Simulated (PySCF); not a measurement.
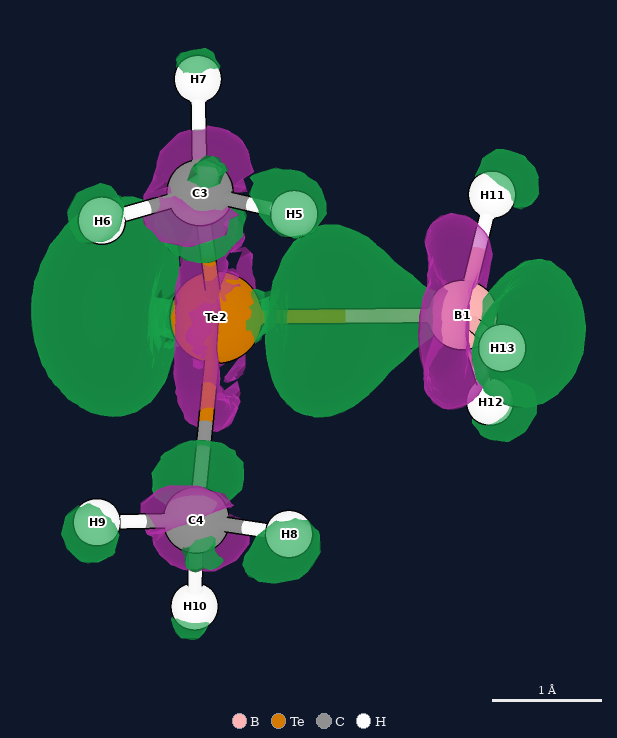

*B(TeMe2)H3 (C₂H₉BTe). Fukui function f⁻ = ρ(N) − ρ(N−1) at fixed geometry, surfaces at ±0.03 e/Å³ (green positive, purple negative).*

Computed with PySCF, B3LYP/def2-SVPD, geometry: GFN2-xTB. Core potentials replace the inner electrons of Te; spin–orbit coupling isn't included. No frequency check shows the geometry to be a minimum.

On which atoms does the density change most on removal of an electron?

f⁻ (Hirshfeld-condensed) is largest on Te2 (0.39); the vertical ionisation energy is 9.27 eV (the stability of the cation's solution wasn't checked). Condensed values hint at sites of electrophilic attack but needn't mark the atom that reacts. Orbital relaxation makes it negative in places (0.21 e in all).

| atom | f⁻ | charge |
| --- | --- | --- |
| B1 | +0.12 | −0.13 |
| Te2 | +0.39 | +0.41 |
| C3 | +0.04 | −0.14 |
| C4 | +0.04 | −0.14 |
| H5 | +0.04 | +0.05 |
| H6 | +0.04 | +0.04 |
| H7 | +0.03 | +0.05 |
| H8 | +0.04 | +0.05 |
| H9 | +0.04 | +0.04 |
| H10 | +0.03 | +0.05 |
| H11 | +0.06 | −0.10 |
| H12 | +0.06 | −0.10 |
| H13 | +0.09 | −0.10 |

The PySCF run behind this (13 atoms in its input) took 91 s of wall time on one thread of Intel Xeon 6975P-C (Granite Rapids). The host was shared, so the time is rough.
